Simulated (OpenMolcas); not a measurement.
# C2H4Br2 (1,1-dibromoethane): a chain of runs

We compute a single-point energy (singlet C2H4Br2, HF/ANO-RCC-MB), then the excited states (singlet C2H4Br2, CASSCF(4,4)/ANO-RCC-VDZP), then the excited states (singlet C2H4Br2, CASPT2(4,4)/ANO-RCC-VDZP), then the energy (doublet [C2H4Br2]+, CASPT2(3,4)/ANO-RCC-VDZP) of C2H4Br2. 

The calculation is run with OpenMolcas 26.06.

### Step 1. The molecule

C2H4Br2 has 8 atoms, charge 0, and is taken as a singlet. SMILES: `CC(Br)Br`. Geometry: relaxed at GFN2-xTB.

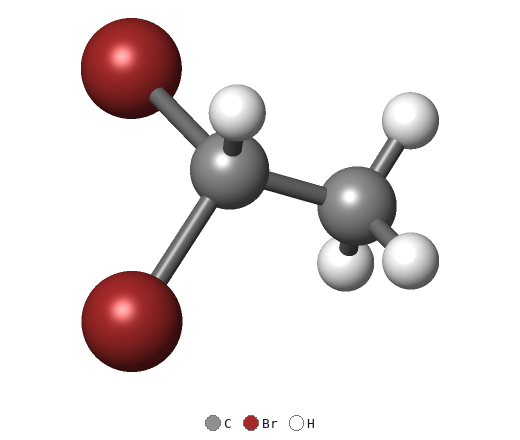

The structure, seen from a chosen angle (carbon grey, bromine red, hydrogen white).

### Step 2. A single-point energy at HF/ANO-RCC-MB (DKH2) (run 1)

Input file mol.xyz:

```xyz
8

C      0.199900     0.822780     0.019650
C     -0.179170    -0.630380     0.154240
Br     1.284940    -1.792260    -0.438310
Br    -1.789570    -1.037930    -0.885760
H      0.413190     1.072970    -1.018580
H     -0.618240     1.451910     0.368580
H      1.086540     1.031210     0.617580
H     -0.397590    -0.918290     1.182600
```

Input file step1.input:

```
&GATEWAY
 Coord=mol.xyz
 Basis=ANO-RCC-MB
 Group=NoSym

&SEWARD

&SCF
 PrOrbitals=1 1
```

Started as:

```bash
$ export MOLCAS_MEM=1860
$ pymolcas step1.input > step1.log
```

Standard output:

```text
--- Start Module: gateway ---
[...]
--- Stop Module: gateway /rc=_RC_ALL_IS_WELL_ ---
--- Start Module: seward ---
[...]
      Basis functions           50
--- Stop Module: seward /rc=_RC_ALL_IS_WELL_ ---
[...]
--- Start Module: scf ---
[...]
       Convergence after  10 Iterations
[...]
::    Total SCF energy                              -5286.5794002422
[...]
      Total spin, S                                     0.0000000000
[...]
      Total electronic charge=   86.000000
      Total            charge=   -0.000000
[...]
      Dipole Moment (debye):
      Origin of the operator (angstrom)=   -0.2103   -1.1750   -0.5447
                   X=  1.9646E-01               Y=  1.6426E+00               Z=  1.3909E+00           Total=  2.1613E+00
      Quadrupole Moment (debye*angstrom):
[...]
--- Stop Module: scf /rc=_RC_ALL_IS_WELL_ ---
[...]
```

It took 9 s on 1 thread of Arm Neoverse V1, shared host; peak memory 0.41 GiB.

### Step 3. The excited states at CASSCF(4,4)/ANO-RCC-VDZP (DKH2, RICD fitting, 3 states averaged) (run 2)

mol.xyz is that of step 2.

Input file step2.input:

```
&GATEWAY
COORD = mol.xyz
BASIS = ANO-RCC-MB
GROUP = NoSym
&SEWARD
&RASSCF
FILEORB = $CurrDir/step1.ScfOrb
SPIN = 1
NACTEL = 4 0 0
INACTIVE = 41
RAS2 = 4
CIROOT = 3 3 1
ORBLISTING = Nothing
>>> COPY $Project.RunFile RUNFIL1
>>> COPY $Project.RasOrb INPORB
&GATEWAY
COORD = mol.xyz
BASIS = ANO-RCC-VDZP
GROUP = NoSym
RICD
&SEWARD
>>> COPY $Project.RunFile RUNFIL2
&EXPBAS
&RASSCF
FILEORB = $Project.ExpOrb
SPIN = 1
NACTEL = 4 0 0
INACTIVE = 41
RAS2 = 4
CIROOT = 3 3 1
ORBLISTING = Nothing
ORBAPPEAR = Compact
```

Started as:

```bash
$ export MOLCAS_MEM=1860
$ pymolcas step2.input > step2.log
```

Standard output:

```text
[...]
      Basis functions           50
[...]
      Number of active orbitals                  4
[...]
      Spin quantum number                      0.0
[...]
      Active orbitals                            4
[...]
      Number of CSFs                            20
[...]
      Number of root(s) required                 3
[...]
      Convergence after 40 iterations
[...]
      Natural orbitals and occupation numbers for root  1
      sym 1:   1.998867   1.998647   0.001542   0.000943
      Natural orbitals and occupation numbers for root  2
      sym 1:   1.808072   1.190077   0.811462   0.190389
      Natural orbitals and occupation numbers for root  3
      sym 1:   1.353822   1.643418   0.650793   0.351966
      ************************************************************************************************************************
      *                                                    Final results                                                     *
[...]
::    RASSCF root number  1 Total energy:  -5286.56245928
::    RASSCF root number  2 Total energy:  -5286.35611430
::    RASSCF root number  3 Total energy:  -5286.33800619
[...]
      Basis functions          102
[...]
      Convergence after 29 iterations
[...]
      Natural orbitals and occupation numbers for root  1
      sym 1:   1.998588   1.998332   0.001892   0.001188
      Natural orbitals and occupation numbers for root  2
      sym 1:   1.814665   1.183750   0.817394   0.184191
      Natural orbitals and occupation numbers for root  3
      sym 1:   1.307317   1.687535   0.697183   0.307965
[...]
::    RASSCF root number  1 Total energy:  -5286.74636385
::    RASSCF root number  2 Total energy:  -5286.53005237
::    RASSCF root number  3 Total energy:  -5286.51274976
[...]
      Total electronic charge=   86.000000
      Total            charge=   -0.000000
[...]
```

Wall time 32 s (1 thread of Arm Neoverse V1, shared host); peak memory 0.41 GiB.

The roots found:

```
excited state  energy (eV)
            1        5.886
            2        6.357
```

Run 3 isn't shown in full; the table further down has it.

### Step 4. The doublet cation: the energy at CASPT2(3,4)/ANO-RCC-VDZP (DKH2, RICD fitting, ipea shift 0.25 Eh, pt2 variant SS) (run 4)

Input file step4.inp:

```
&GATEWAY
  Coord
  8
  angstrom
  C        0.199900       0.822780       0.019650
  C       -0.179170      -0.630380       0.154240
  Br       1.284940      -1.792260      -0.438310
  Br      -1.789570      -1.037930      -0.885760
  H        0.413190       1.072970      -1.018580
  H       -0.618240       1.451910       0.368580
  H        1.086540       1.031210       0.617580
  H       -0.397590      -0.918290       1.182600
  Basis=ANO-RCC-VDZP
  Group=NoSym
  RICD

&SEWARD

&RASSCF
  FileOrb=$CurrDir/step2.RasOrb
  Spin=2
  Nactel=3 0 0
  Inactive=41
  Ras2=4
  OrbListing=Nothing
  OrbAppear=Compact

&CASPT2
  Imaginary=0.2

&RASSI
  NrOfJobIphs=1 all
  IphNames
  JOBMIX
  EJob
```

Started as:

```bash
$ export MOLCAS_MEM=1860
$ pymolcas step4.inp > step4.log
```

Standard output:

```text
[...]
      Basis functions          102
[...]
      Number of active orbitals                  4
[...]
      Spin quantum number                      0.5
[...]
      Active orbitals                            4
[...]
      Number of CSFs                            20
[...]
      Number of root(s) required                 1
[...]
      Convergence after 62 iterations
[...]
      printout of CI-coefficients larger than  0.05 for root  1
      energy=   -5286.417863
      conf/sym  1111     Coeff  Weight
             1  2u00  -0.98953 0.97918
            15  0u20  -0.13574 0.01843
      Natural orbitals and occupation numbers for root  1
      sym 1:   1.959388   0.999448   0.038460   0.002705
      ************************************************************************************************************************
      *                                                    Final results                                                     *
[...]
::    RASSCF root number  1 Total energy:  -5286.41786267
[...]
      Total electronic charge=   85.000000
      Total            charge=    1.000000
[...]
      Dipole Moment (debye):
      Origin of the operator (angstrom)=   -0.2103   -1.1750   -0.5447
                   X=  3.5384E+00               Y=  1.0434E+00               Z=  1.9586E+00           Total=  4.1767E+00
      Center of Charge (angstrom)
[...]
      E2 (Variational):          -0.4878011608
      Total energy:           -5286.9056638352
[...]
      Reference weight:           0.83666
[...]
::    CASPT2 Root  1     Total energy:  -5286.90566384
[...]
::    RASSI State    1     Total energy:   -5286.90566383517671
[...]
  SPIN-FREE ENERGIES:
  (Shifted by EMIN (a.u.) =      -5286.9056638352)
 SF State       Relative EMIN(au)   Rel lowest level(eV)    D:o, cm**(-1)
     1             0.0000000000        0.0000000000              0.0000
[...]
```

Run time: 35 s. Hardware: 1 thread of Arm Neoverse V1, shared host; peak memory 0.24 GiB.

### Step 5. All runs side by side

```
run                                                                                                 level  integral approximation     task  partner   energy (Eh)  dipole moment (D) of the reference  wall time
  1                                                                                  HF/ANO-RCC-MB (DKH2)                    none   energy     base  -5286.579400                                2.16        9 s
  2                                      CASSCF(4,4)/ANO-RCC-VDZP (DKH2, RICD fitting, 3 states averaged)                    RICD  excited     base  -5286.746364                                2.90       32 s
  3  CASPT2(4,4)/ANO-RCC-VDZP (DKH2, RICD fitting, ipea shift 0.25 Eh, pt2 variant MS, 3 states averaged)                    RICD  excited     base  -5287.285698                                2.90       16 s
  4                     CASPT2(3,4)/ANO-RCC-VDZP (DKH2, RICD fitting, ipea shift 0.25 Eh, pt2 variant SS)                    RICD   energy   cation             –                                   –       35 s
```

### Step 6. What came out

```
                                                                          quantity           value
                  run 3, CASPT2(4,4)/ANO-RCC-VDZP: energy of the lowest of 3 roots  -5287.28570 Eh
                   run 3, CASPT2(4,4)/ANO-RCC-VDZP: dipole moment (CASSCF density)          2.90 D
run 3, CASPT2(4,4)/ANO-RCC-VDZP: lowest excitation energy within this active space         5.53 eV
```

What this shows: In run 1 the basis is minimal, so the values are rough. All runs together took 92 s, the longest 35 s. 1 of the 4 runs ended normally but are set aside, since settings or state are in doubt.
